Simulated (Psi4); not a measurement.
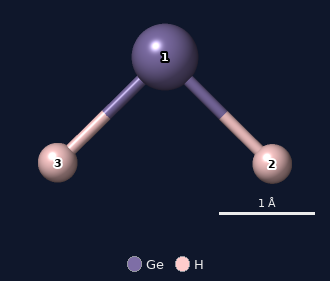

Fig. 1: The input geometry (ball-and-stick view, seen at a tilt; atoms are numbered from 1 in the order of the input). Sticks mark near contacts. Bond lengths as drawn: Ge–H 1.59 Å.

# Optimise calculation of GeH₂

- system: GeH₂, SMILES [GeH2]
- method: PBE/STO-3G, RKS (Psi4 1.11)

The run did not end well. The geometry comes from this level: PBE0-D4/def2-TZVP.

## Input (input.dat)
```
memory 1600 mb

molecule m {
  0 1
  Ge    -0.570100     0.405100    -0.263700
  H      0.783000     0.743600     0.509000
  H     -0.212900    -1.148700    -0.245300
  symmetry c1
}

set globals {
  basis STO-3G
  puream true
  scf_type pk
  dft_radial_points 99
  dft_spherical_points 590
  g_convergence gau_tight
  geom_maxiter 50
  d_convergence 1e-06
  maxiter 150
  damping_percentage 30
  guess sap
}

energy_value, wavefunction = opt("pbe", return_wfn=True)
```

Hardware: 1 thread of Intel Xeon @ 2.50GHz (Skylake/Cascade Lake), 16 GiB of memory available, shared host.

Run as:
```bash
psi4 -n 1 input.dat output.dat
```

## Output
```
Psi4 1.11 release

gradient() will perform analytic gradient computation.

   => Loading Basis Set <=

    Name: STO-3G
    Role: ORBITAL
    Keyword: BASIS

         ---------------------------------------------------------
                                   SCF
                              RKS Reference
                        1 Threads,   1525 MiB Core
         ---------------------------------------------------------

  ==> Geometry <==

    Molecular point group: c1
    Full point group: Cs

    Geometry (in Angstrom), charge = 0, multiplicity = 1:

       Center              X                  Y                   Z               Mass
    ------------   -----------------  -----------------  -----------------  -----------------
         GE          -0.024958252672     0.016208590655     0.000000000000    73.921177761000
         H            1.532865847906     0.356372112592    -0.000000000000     1.007825032230
         H            0.297752933533    -1.545227392759    -0.000000000000     1.007825032230

  Running in c1 symmetry.

  Rotational constants: A =      6.83497  B =      6.50645  C =      3.33333 [cm^-1]
  Rotational constants: A = 204907.26324  B = 195058.57099  C =  99930.83042 [MHz]
  Nuclear repulsion =   21.473702028079785

  Charge       = 0
  Multiplicity = 1
  Electrons    = 34
  Nalpha       = 17
  Nbeta        = 17

  ==> Algorithm <==

  SCF Algorithm Type is PK.
  DIIS enabled.
  MOM disabled.
  Fractional occupation disabled.
  Guess Type is SAP.
  Energy threshold   = 1.00e-08
  Density threshold  = 1.00e-06
  Integral threshold = 1.00e-12

  ==> Primary Basis <==

  Basis Set: STO-3G
    Blend: STO-3G
    Number of shells: 10
    Number of basis functions: 20
    Number of Cartesian functions: 21
    Spherical Harmonics?: true
    Max angular momentum: 2

  ==> DFT Potential <==

   => LibXC <=

    Version 7.1.2

   => Composite Functional: PBE <=

    PBE GGA Exchange-Correlation Functional

    Deriv               =              1
    GGA                 =           TRUE
    Meta                =          FALSE

    Exchange Hybrid     =          FALSE
    MP2 Hybrid          =          FALSE

   => Exchange Functionals <=

    1.0000     XC_GGA_X_PBE

   => Correlation Functionals <=

    1.0000     XC_GGA_C_PBE

   => LibXC Density Thresholds  <==

    XC_GGA_C_PBE:  1.00E-12
    XC_GGA_X_PBE:  1.00E-15

   => Molecular Quadrature <=

    Radial Scheme          =       TREUTLER
    Pruning Scheme         =           NONE
    Nuclear Scheme         =       TREUTLER

    Blocking Scheme        =         OCTREE
    BS radius alpha        =              1
    Pruning alpha          =              1
    Radial Points          =             99
    Spherical Points       =            590
    Total Points           =         162891
    Total Blocks           =           1262
    Max Points             =            256
    Max Functions          =             20
    Weights Tolerance      =       1.00E-15

  ==> Integral Setup <==

  Using in-core PK algorithm.
   Calculation information:
      Number of atoms:                   3
      Number of AO shells:              10
      Number of primitives:             30
      Number of atomic orbitals:        21
      Number of basis functions:        20

      Integral cutoff                 1.00e-12
      Number of threads:                 1

  Performing in-core PK
  Using 44310 doubles for integral storage.
  We computed 1540 shell quartets total.
  Whereas there are 1540 unique shell quartets.

  ==> DiskJK: Disk-Based J/K Matrices <==

    J tasked:                  Yes
    K tasked:                   No
    wK tasked:                  No
    Memory [MiB]:             1072
    Schwarz Cutoff:          1E-12

  Cached 100.0% of DFT collocation blocks in 0.070 [GiB].

  Minimum eigenvalue in the overlap matrix is 3.3130868617E-01.
  Reciprocal condition number of the overlap matrix is 1.8480009784E-01.
    Using symmetric orthogonalization.

  ==> Pre-Iterations <==

  ==> SAP guess <==

   => Molecular Quadrature <=

    Radial Scheme          =       TREUTLER
    Pruning Scheme         =           NONE
    Nuclear Scheme         =       TREUTLER

    Blocking Scheme        =         OCTREE
    BS radius alpha        =              1
    Pruning alpha          =              1
    Radial Points          =             99
    Spherical Points       =            590
    Total Points           =         162891
    Total Blocks           =           1262
    Max Points             =            256
    Max Functions          =             20
    Weights Tolerance      =       1.00E-15

   -------------------------------------------------------
    Irrep   Nso     Nmo     Nalpha   Nbeta   Ndocc  Nsocc
   -------------------------------------------------------
     A         20      20      17      17      17       0
   -------------------------------------------------------
    Total      20      20      17      17      17       0
   -------------------------------------------------------

  ==> Iterations <==

                        Total Energy        Delta E     RMS |[F,P]|

   @RKS iter   1: -2053.69526997679122   -2.05370e+03   1.11202e-02 DIIS/ADIIS
   @RKS iter   2: -2051.73795645786731    1.95731e+00   5.94512e-02 DIIS/ADIIS/DAMP=30%
   @RKS iter   3: -2043.53781565272175    8.20014e+00   4.73556e-03 DIIS/ADIIS/DAMP=30%
   @RKS iter   4: -2058.67577699374397   -1.51380e+01   3.90577e-02 DIIS/ADIIS/DAMP=30%
   @RKS iter   5: -2046.29626895683964    1.23795e+01   3.78381e-03 DIIS/ADIIS/DAMP=30%
   @RKS iter   6: -2051.59384437528161   -5.29758e+00   2.94884e-03 DIIS/ADIIS/DAMP=30%
   @RKS iter   7: -2053.11996428446400   -1.52612e+00   2.71167e-03 DIIS/ADIIS/DAMP=30%
   @RKS iter   8: -2053.59151653765457   -4.71552e-01   2.65779e-03 DIIS/ADIIS/DAMP=30%
   @RKS iter   9: -2053.86338140260750   -2.71865e-01   2.06013e-03 DIIS/ADIIS/DAMP=30%
   @RKS iter  10: -2061.51797232505305   -7.65459e+00   3.60188e-02 DIIS/ADIIS/DAMP=30%
[... 130 lines of further cycles ...]
   @RKS iter 141: -2044.18567020582964    7.99563e+00   7.63208e-03 DIIS/ADIIS/DAMP=30%
   @RKS iter 142: -2051.23555365505581   -7.04988e+00   4.26867e-03 DIIS/ADIIS/DAMP=30%
   @RKS iter 143: -2053.02825009611161   -1.79270e+00   3.52217e-03 DIIS/ADIIS/DAMP=30%
   @RKS iter 144: -2053.59192716536336   -5.63677e-01   2.75005e-03 DIIS/ADIIS/DAMP=30%
   @RKS iter 145: -2053.75093284015747   -1.59006e-01   2.14175e-03 DIIS/ADIIS/DAMP=30%
   @RKS iter 146: -2053.76752764607636   -1.65948e-02   1.86125e-03 DIIS/ADIIS/DAMP=30%
   @RKS iter 147: -2061.67908669043027   -7.91156e+00   3.75156e-02 DIIS/ADIIS/DAMP=30%
   @RKS iter 148: -2046.79769089397519    1.48814e+01   7.90788e-03 DIIS/ADIIS/DAMP=30%
   @RKS iter 149: -2052.14492661895201   -5.34724e+00   3.38977e-03 DIIS/ADIIS/DAMP=30%
   @RKS iter 150: -2061.18542873765637   -9.04050e+00   3.39557e-02 DIIS/ADIIS/DAMP=30%

PsiException: Could not converge SCF iterations in 150 iterations.

  Failed to converge.

psi4.driver.p4util.exceptions.SCFConvergenceError: Could not converge SCF iterations in 150 iterations.

Printing out the relevant lines from the Psithon --> Python processed input file:
    core.set_global_option("GEOM_MAXITER", 50)
    core.set_global_option("D_CONVERGENCE", 1e-06)
    core.set_global_option("MAXITER", 150)
    core.set_global_option("DAMPING_PERCENTAGE", 30)
    core.set_global_option("GUESS", "sap")
--> energy_value, wavefunction = opt("pbe", return_wfn=True)

!-------------------------------------------------------!
!                                                       !
!  Could not converge SCF iterations in 150 iterations. !
!                                                       !
!-------------------------------------------------------!

    Psi4 run time: 0:00:40.95
```

## What the run reported

- outcome: not converged
- wall time: 43 s
- peak memory: 0.29 GiB

## What went wrong

The run did not converge: “Could not converge SCF iterations in 150 iterations.” Its last values are not results.
